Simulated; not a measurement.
## The interstitial O_i (bond centre) in Si (Fd-3m) at charge 0

Aim: the structure, spin and electronic states of O_i (bond centre) in Si (Fd-3m) with charge 0. The model is a cell of 250 host atoms with 1 O put in.

Calculated with an electronic-structure code; plane-wave PAW DFT, LDA; relaxation and single points of a defect supercell.

## 1. The starting structure

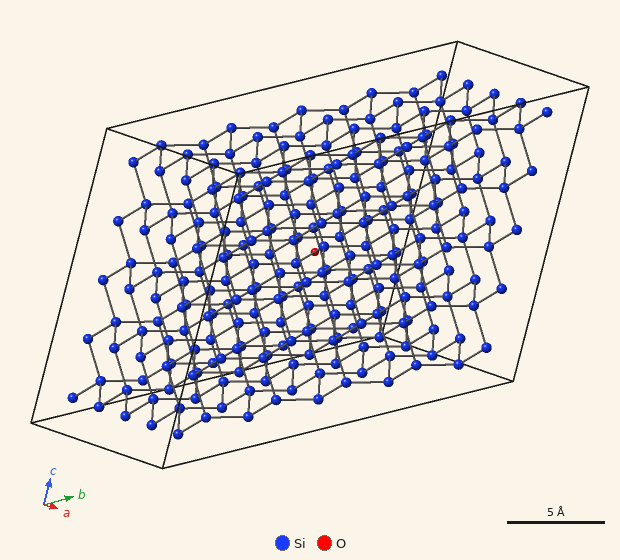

The cell as given, slightly off an axis (silicon blue, oxygen red).

The cell holds 251 atoms: 250 Si and 1 O. Its edges and angles: a = 19.099 Å, b = 19.099 Å, c = 19.099 Å, α = 60.0°, β = 60.0°, γ = 60.0°. It derives from Si (space group Fd-3m). Nearest the centre at fractional (0.425, 0.425, 0.425): O251 at 0.42 Å, Si126 at 1.17 Å, Si125 at 1.17 Å, Si124 at 2.94 Å, Si135 at 2.94 Å, Si175 at 2.94 Å, Si127 at 2.94 Å, Si116 at 2.94 Å.

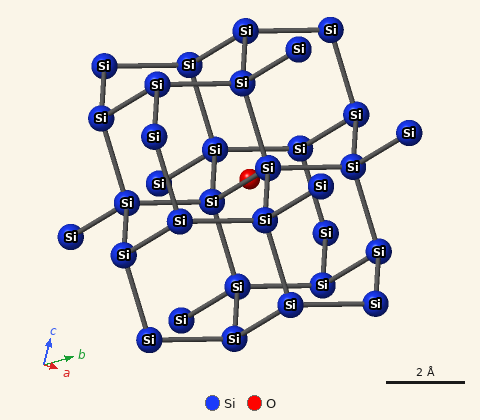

The atoms within 5 Å of the centre.

Known beforehand: the electronic dielectric constant, 13.23, and the static one, 13.23, computed on the host (DFPT, PBEsol, on the LDA cell), and a cell off the functional's own equilibrium shifts the ionic part.

The cell's shortest repeat is 19.1 Å.

Spin is on, and the cell's moment is fixed at 2 μB.

## 2. Relaxing the atoms, LDA

Random displacements of about 0.05 Å break the site symmetry at the start, so that the relaxation can reach a distorted minimum if there is one. Forces are taken at the zone centre alone. The moment is locked at 2 μB to get this spin state; other moments, where tried, are runs of their own.

q0_M2.relax_smeared/input.yaml reads:

```yaml
crystal:
  lattice:
    - [0.0, 2.70098192, 2.70098192]
    - [2.70098192, 0.0, 2.70098192]
    - [2.70098192, 2.70098192, 0.0]
  atoms:
    - { symbol: Si, position: [0.0, 0.0, 0.0] }
    - { symbol: Si, position: [0.25, 0.25, 0.25] }
  supercell: [5, 5, 5]
  defects:
    - { interstitial: { symbol: O, position: [0.402912, 0.447088, 0.425] } }
basis:
  ecutwfc: 420
  xc_grid: 2
hamiltonian:
  xc: lda
kpoints:
  mp_grid: { grid: [1, 1, 1] }
magnetization:
  spin_polarized: true
  initial_magnetization: 2
  spin_locking: { lock_magnetization: hard }
scf:
  occupations: { method: fermi_dirac, width: 0.01 }
  max_iter: 60
output:
  forces: true
  charged_corrections: { epsilon: 13.23, static_epsilon: 13.23 }
relax:
  f_tol: 0.01
  max_steps: 80
  random_displacement: { amplitude: 0.05, seed: 8 }
checkpoint:
  write: "../q0_M2.relax_smeared.run"
  compress: false
  write_wavefunctions: true
  write_every: 100000
```

Run with:

```sh
$ dft run input.yaml --threads 4 --pin off --max-ram 18841MiB --backend cpu --events-out ev --progress --plain --runs-dir out
```

Numbers of over 12 decimals in the logs are rounded to 6 here.

The log of the run:

```text
[... repeated set-up lines and file paths are left out, and long positions are rounded to six places ...]
Engine: dft, aarch64-unknown-linux-gnu
Pseudopotentials: kind: paw
Pseudopotential: Si, paw, valence charge 4, recommended cutoff 420 eV (normal), Si.paw
Pseudopotential: O, paw, valence charge 6, recommended cutoff 420 eV (normal), O.paw
Functional definition: SPW92
  exchange = slater_x
  correlation = pw_c
Crystal: 251 atoms, lattice volume = 4926.121 Å³
Basis set: ecut = 420 eV, 96353 PW (Γ), exchange–correlation on 256×256×256 points (8 copies of the dense FFT grid, shifted against one another)
Bands: 755, of which v1, the nominal top of the filled ones, is band 503 counted from 1 (502 counted from 0)
Symmetry: 1 space group operations
k-points: 1
Non-local potential: Si, projectors of the file, l = 0: 2, l = 1: 2, l = 2: 2
Non-local potential: O, projectors of the file, l = 0: 2, l = 1: 2, l = 2: 1
PAW form: soft (Blöchl's): semilocal exchange-correlation on the pseudo side does not see the compensation charge
PAW frozen core: Si, regenerated for the run's functional, and the local potential with it (the file was generated under x = pbe(κ = 0.804, μ = 0.219515), c = pbe(β = 0.066725))
PAW frozen core: O, regenerated for the run's functional, and the local potential with it (the file was generated under x = pbe(κ = 0.804, μ = 0.219515), c = pbe(β = 0.066725))
PAW one-centre angular grid: Si, 110 points (default); XC on 64 Gauss nodes
PAW one-centre angular grid: O, 110 points (default); XC on 64 Gauss nodes
Initial density: superposition of atomic densities (chi_scale 0.1, normalization cell, long waves kept (reshape's long-wave potential 0.51 eV rms))
Starting moments: Σ|m| = 2 μB on 251 of 251 sites
Initial wavefunctions: pseudopotential atomic-orbital guess
Functional: x = slater, c = lda
SCF iter   1: F=—  HF=-152738.533335 eV  |F-HF|=—  |Δ(HF+E_count)|=         —  Δρ=2.46e-2 (↑2.45e-2 ↓2.46e-2)  dr2=2.01e2  dr2_m=1.42e-3  M=2.000 μB ∫|m|=2.000 μB  β_m=0.30  ethr=3.10e-3  ⟨swp⟩=6.0  Hψ=7014  notcnv=0  defer=322
preconditioner: auto → Kerker (q_TF=auto, 2.094 Å⁻¹)  [metal: Δε(μ)=0.009 eV  Ē_g=8.111 eV  σ=0.010 eV  W_gap=0.22  n_scr=748 (ndim 8)  ℏωp=16.8 eV  f_vac=0.000  D(μ)=93.93/eV (n_scr^D=530)]
spin=Collinear: Kerker preconditioning applied to the charge; magnetization (m = ρ↑ − ρ↓) channel mixes plain (no charge-response kernel on spin).
SCF iter   2: F=—  HF=-152721.140000 eV  |F-HF|=—  |Δ(HF+E_count)|=    1.74e1  Δρ=1.87e-2 (↑1.86e-2 ↓1.87e-2)  dr2=1.09e2  dr2_m=1.78e-2  M=2.000 μB ∫|m|=2.000 μB  β_m=0.65  ethr=3.10e-3  ⟨swp⟩=2.0  Hψ=1742  notcnv=0  defer=368
SCF iter   3: F=—  HF=-152695.344264 eV  |F-HF|=—  |Δ(HF+E_count)|=    2.58e1  Δρ=3.91e-3 (↑3.91e-3 ↓3.27e-3)  dr2=1.91e1  dr2_m=1.96e-2  M=2.000 μB ∫|m|=2.059 μB  β_m=0.63  ethr=3.10e-3  ⟨swp⟩=3.0  Hψ=2112  notcnv=0  defer=368
SCF iter   4: F=—  HF=-152694.021802 eV  |F-HF|=—  |Δ(HF+E_count)|=    1.32e0  Δρ=2.71e-3 (↑2.71e-3 ↓2.07e-3)  dr2=8.79e0  dr2_m=3.51e-2  M=2.000 μB ∫|m|=2.045 μB  β_m=0.81  ethr=1.90e-3  ⟨swp⟩=2.0  Hψ=2738  notcnv=0  defer=468
SCF iter   5: F=—  HF=-152693.607923 eV  |F-HF|=—  |Δ(HF+E_count)|=   4.14e-1  Δρ=1.82e-3 (↑1.82e-3 ↓1.59e-3)  dr2=4.04e0  dr2_m=4.21e-3  M=2.000 μB ∫|m|=2.016 μB  β_m=0.78  ethr=8.74e-4  ⟨swp⟩=3.0  Hψ=2070  notcnv=0  defer=468
SCF iter   6: F=—  HF=-152693.195727 eV  |F-HF|=—  |Δ(HF+E_count)|=   4.12e-1  Δρ=6.02e-4 (↑4.14e-4 ↓6.02e-4)  dr2=8.56e-1  dr2_m=1.82e-3  M=2.000 μB ∫|m|=2.007 μB  β_m=0.79  ethr=4.01e-4  ⟨swp⟩=3.5  Hψ=2450  notcnv=0  defer=480
SCF iter   7: F=—  HF=-152693.133725 eV  |F-HF|=—  |Δ(HF+E_count)|=   6.20e-2  Δρ=4.07e-4 (↑4.07e-4 ↓2.98e-4)  dr2=3.36e-1  dr2_m=3.22e-4  M=2.000 μB ∫|m|=2.005 μB  β_m=0.78  ethr=8.51e-5  ⟨swp⟩=2.5  Hψ=1973  notcnv=0  defer=480
SCF iter   8: F=—  HF=-152693.094147 eV  |F-HF|=—  |Δ(HF+E_count)|=   3.96e-2  Δρ=2.05e-4 (↑2.05e-4 ↓1.13e-4)  dr2=3.99e-2  dr2_m=2.99e-4  M=2.000 μB ∫|m|=2.005 μB  β_m=0.89  ethr=3.34e-5  ⟨swp⟩=4.5  Hψ=1702  notcnv=0  defer=480
SCF iter   9: F=—  HF=-152693.089486 eV  |F-HF|=—  |Δ(HF+E_count)|=   4.66e-3  Δρ=4.49e-5 (↑4.49e-5 ↓3.48e-5)  dr2=3.16e-3  dr2_m=7.50e-6  M=2.000 μB ∫|m|=2.005 μB  β_m=0.95  ethr=3.96e-6  ⟨swp⟩=4.0  Hψ=1700  notcnv=0  defer=480
SCF iter  10: F=—  HF=-152693.089127 eV  |F-HF|=—  |Δ(HF+E_count)|=   3.60e-4  Δρ=1.35e-5 (↑1.35e-5 ↓1.31e-5)  dr2=4.69e-4  dr2_m=4.33e-7  M=2.000 μB ∫|m|=2.005 μB  β_m=0.97  ethr=3.14e-7  ⟨swp⟩=2.5  Hψ=2041  notcnv=0  defer=480
SCF iter  11: F=—  HF=-152693.090485 eV  |F-HF|=—  |Δ(HF+E_count)|=   1.36e-3  Δρ=4.75e-6 (↑4.23e-6 ↓4.75e-6)  dr2=6.74e-5  dr2_m=1.05e-7  M=2.000 μB ∫|m|=2.005 μB  β_m=0.99  ethr=4.66e-8  ⟨swp⟩=2.0  Hψ=2511  notcnv=0  defer=480
SCF iter  12: F=—  HF=-152693.090478 eV  |F-HF|=—  |Δ(HF+E_count)|=   7.19e-6  Δρ=1.81e-6 (↑1.80e-6 ↓1.81e-6)  dr2=9.62e-6  dr2_m=1.31e-9  M=2.000 μB ∫|m|=2.005 μB  β_m=0.99  ethr=6.70e-9  ⟨swp⟩=2.0  Hψ=1368  notcnv=0  defer=480
SCF iter  13: F=-152693.090475 eV  HF=-152693.090476 eV  |F-HF|=1.31e-6  |Δ(HF+E_count)|=   1.23e-6  Δρ=7.94e-7 (↑7.94e-7 ↓7.41e-7)  dr2=1.43e-6  dr2_m=7.81e-10  M=2.000 μB ∫|m|=2.005 μB  ethr=2.49e-10  ⟨swp⟩=3.0  Hψ=3531  notcnv=0
SCF 1 converged in 13 iterations: F = -152693.090475 eV  dr2 = 1.43e-6
  greatest PAW one-centre occupation: 0.942 electrons in one spin orbital (limit 2), on the O atom at site 250 (counted from 0), in its partial waves of l = 0
relax step   1: F+E_penalty+E_count = -152693.09047518 eV  Δ(F+E_penalty+E_count) = +0.000e0 eV  max|allowed force component| = 3.183e1 eV/Å  Δτ_max = 0.0000 Å  (13 SCF iters, dr2 threshold 2.50e-6 eV, accepted)
[... the SCF cycles and remarks between the steps are left out from here to the last step ...]
relax step   2: F+E_penalty+E_count = -152705.22816370 eV  Δ(F+E_penalty+E_count) = -1.214e1 eV  max|allowed force component| = 1.148e1 eV/Å  Δτ_max = 0.1971 Å  (7 SCF iters, dr2 threshold 1.00e-4 eV, accepted)
relax step   3: F+E_penalty+E_count = -152707.78675842 eV  Δ(F+E_penalty+E_count) = -2.559e0 eV  max|allowed force component| = 4.870e0 eV/Å  Δτ_max = 0.2000 Å  (7 SCF iters, dr2 threshold 1.00e-4 eV, accepted)
relax step   4: F+E_penalty+E_count = -152708.53705716 eV  Δ(F+E_penalty+E_count) = -7.503e-1 eV  max|allowed force component| = 1.039e0 eV/Å  Δτ_max = 0.1994 Å  (7 SCF iters, dr2 threshold 1.00e-4 eV, accepted)
relax step   5: F+E_penalty+E_count = -152708.65216300 eV  Δ(F+E_penalty+E_count) = -1.151e-1 eV  max|allowed force component| = 1.223e-1 eV/Å  Δτ_max = 0.2000 Å  (7 SCF iters, dr2 threshold 6.74e-5 eV, accepted)
relax step   6: F+E_penalty+E_count = -152708.65990655 eV  Δ(F+E_penalty+E_count) = -7.744e-3 eV  max|allowed force component| = 4.947e-2 eV/Å  Δτ_max = 0.0348 Å  (8 SCF iters, dr2 threshold 9.35e-7 eV, accepted)
relax step   7: F+E_penalty+E_count = -152708.66097400 eV  Δ(F+E_penalty+E_count) = -1.067e-3 eV  max|allowed force component| = 1.814e-2 eV/Å  Δτ_max = 0.0185 Å  (6 SCF iters, dr2 threshold 1.53e-7 eV, accepted)
SCF iter   1: F=—  HF=-152708.659856 eV  |F-HF|=—  |Δ(HF+E_count)|=         —  Δρ=2.77e-5 (↑2.75e-5 ↓2.77e-5)  dr2=3.08e-4  dr2_m=2.24e-7  M=2.000 μB ∫|m|=2.001 μB  β_m=0.30  ethr=1.47e-7  ⟨swp⟩=5.0  Hψ=4492  notcnv=0  defer=474
SCF iter   2: F=—  HF=-152708.659809 eV  |F-HF|=—  |Δ(HF+E_count)|=   4.76e-5  Δρ=1.85e-5 (↑1.84e-5 ↓1.85e-5)  dr2=9.28e-5  dr2_m=1.12e-7  M=2.000 μB ∫|m|=2.001 μB  β_m=0.51  ethr=3.06e-8  ⟨swp⟩=2.0  Hψ=1740  notcnv=0  defer=474
SCF iter   3: F=—  HF=-152708.661177 eV  |F-HF|=—  |Δ(HF+E_count)|=   1.37e-3  Δρ=4.58e-6 (↑4.52e-6 ↓4.58e-6)  dr2=2.88e-6  dr2_m=7.77e-9  M=2.000 μB ∫|m|=2.001 μB  β_m=0.68  ethr=9.22e-9  ⟨swp⟩=2.0  Hψ=2045  notcnv=0  defer=474
SCF iter   4: F=—  HF=-152708.661176 eV  |F-HF|=—  |Δ(HF+E_count)|=   4.00e-7  Δρ=1.05e-6 (↑1.04e-6 ↓1.05e-6)  dr2=2.02e-7  dr2_m=1.53e-10  M=2.000 μB ∫|m|=2.001 μB  β_m=0.71  ethr=2.87e-10  ⟨swp⟩=2.5  Hψ=2044  notcnv=0  defer=474
SCF iter   5: F=-152708.661176 eV  HF=-152708.661176 eV  |F-HF|=4.97e-8  |Δ(HF+E_count)|=   1.78e-8  Δρ=5.87e-7 (↑5.86e-7 ↓5.87e-7)  dr2=6.55e-8  dr2_m=9.02e-12  M=2.000 μB ∫|m|=2.001 μB  ethr=9.94e-12  ⟨swp⟩=4.0  Hψ=4533  notcnv=0
SCF 8 converged in 5 iterations: F = -152708.661176 eV  dr2 = 6.55e-8
relax step   8: F+E_penalty+E_count = -152708.66117630 eV  Δ(F+E_penalty+E_count) = -2.023e-4 eV  max|allowed force component| = 8.893e-3 eV/Å  Δτ_max = 0.0058 Å  (5 SCF iters, accepted)
NSCF: frozen V_eff on 1 k-points
the band table was solved once a step of the walk had ended and its energy, with any forces and stress, was formed, with the checks that follow a solve (6881 applications of the Hamiltonian). They found nothing against the state; [...]
SCF converged after 5 iterations
Magnetization: 2.0000 μB (504.0000 up, 502.0000 down)
Absolute magnetization: 2.0008 μB (∫|ρ↑−ρ↓|, with the PAW one-centre terms)
Spin contamination: 0.0000 ħ² per cell (⟨S²⟩ above its minimum at these occupations)
Per-site moments (μB) at R_I (Å): [(0.00329931, 0.964453), (0.00411999, 0.964453), (0.0033618, 0.963818), [... 248 left out ...]
Free energy (F): -152708.661176 eV
Harris-Foulkes:  -152708.661176 eV  (|F-HF|=4.97e-8)
Internal energy: -152708.629534 eV  (E = F + TS)
E sigma→0 (E₀):  -152708.645355 eV
Entropy (-TS):   -0.031642 eV (-0.126 meV/atom)
Fermi energy:    6.453003 (↑ 6.666540, ↓ 6.247336) eV
--- Per-component energies (eV) ---
  E_band       = 1102.771284
  E_kinetic    = 10398.088543
  E_local      = -7690.452398  (includes V_loc(G=0)·N_el)
  E_nonlocal   = 6829.247907
  E_hartree    = 2129.984425
  E_xc         = -13808.627638
  E_vxc        = -11920.974303  (∫ρ·V_xc dr)
  E_paw        = -121700.740598  (= ΣΔE_a)
  E_vpaw       = -773.104732  (= ΣTr[D̂ρ^β])
  E_aug_tail   = 0.003977  (compensation charges beyond the density's cutoff)
  E_ewald      = -28887.313355
  E_core_change = 21.179602  (= ΣΔE_core)
  E_smearing   = -0.031642  (= −TS)
  E_closure    = -0.000000  (closes the sum)
  Σ components = -152708.661176   (vs F -152708.661176, Δ=0.00e0)
--- Forces (eV/Å), atoms counted from 1 ---
  atom   1  Si    -0.00003131     0.00010934    -0.00033626
  atom   2  Si     0.00035862     0.00070648    -0.00045144
  [... 73 atoms left out ...]
  atom  76  Si    -0.00290828    -0.00049058     0.00167407
  [... 39 atoms left out ...]
  atom 116  Si    -0.00333984    -0.00183747    -0.00053547
  [... 7 atoms left out ...]
  atom 124  Si     0.00045521     0.00143954     0.00154278
  atom 125  Si     0.00889321     0.00296556    -0.00060705
  atom 126  Si     0.00169860    -0.00616586    -0.00708002
  atom 127  Si     0.00346505     0.00204176     0.00357323
  [... 7 atoms left out ...]
  atom 135  Si    -0.00285912     0.00207739    -0.00151718
  [... 38 atoms left out ...]
  atom 174  Si    -0.00039397    -0.00092516    -0.00074629
  atom 175  Si    -0.00255772    -0.00109844    -0.00036302
  [... 75 atoms left out ...]
  atom 251  O     -0.00443471     0.00448385     0.00157252
  max |Σ_I F_I| component: 1.71e-5 eV/Å
--- Band table (eV) ---
  k-point 0 ↑: bands = ["-14.1428", "-5.8337", "-5.3740", "-5.3226", [... 747 left out ...] "10.4864", "10.4867", "10.4868", "10.4925"]
  k-point 0 ↓: bands = ["-14.1424", "-5.8260", "-5.3663", "-5.3149", [... 747 left out ...] "10.4945", "10.4952", "10.4955", "10.5005"]
--- Relaxed structure (8 steps of the walk, 8 accepted, 0 SCFs on fresh bases) ---
  F+E_penalty+E_count = -152708.66117630 eV   max|allowed force component| = 8.893e-3 eV/Å
  atoms:
    - { symbol: Si, position: [3.7677199580576836e-5, -0.000233, -0.000127] }
    - { symbol: Si, position: [0.050076, 0.049635, 0.049899] }
    [... 73 atoms left out ...]
    - { symbol: Si, position: [0.242498, 0.447729, 0.448708] }
    [... 39 atoms left out ...]
    - { symbol: Si, position: [0.449753, 0.246107, 0.449582] }
    [... 7 atoms left out ...]
    - { symbol: Si, position: [0.448981, 0.447810, 0.242586] }
    - { symbol: Si, position: [0.389930, 0.392891, 0.389953] }
    - { symbol: Si, position: [0.457973, 0.460914, 0.457976] }
    - { symbol: Si, position: [0.401264, 0.400276, 0.605029] }
    [... 7 atoms left out ...]
    - { symbol: Si, position: [0.402181, 0.608510, 0.401953] }
    [... 38 atoms left out ...]
    - { symbol: Si, position: [0.648480, 0.450065, 0.251019] }
    - { symbol: Si, position: [0.604966, 0.400241, 0.400956] }
    [... 75 atoms left out ...]
    - { symbol: O, position: [0.413673, 0.445194, 0.415973] }
```

It took 28 min on 4 threads of Arm Neoverse V2, shared host; peak memory 10 GiB; 1.8 h of CPU time.

(Continued in part 2 of 2.)

[Logs are printed without paths, hosts, clocks, repeated set-up lines and the standing remarks that a program may print on its own settings, such as how far it seeks lower states.]

[Hosts, paths, dates, database ids (printed as entryN), source tags and the programs' standing remarks are cut or masked in the printed files.]

[A defect's name tells the site on which it was built; relaxed atoms can leave that site.]

[For some hosts the program warned that the k-mesh of the response run may be too coarse for force constants and the static dielectric constant; such warnings are not shown here.]
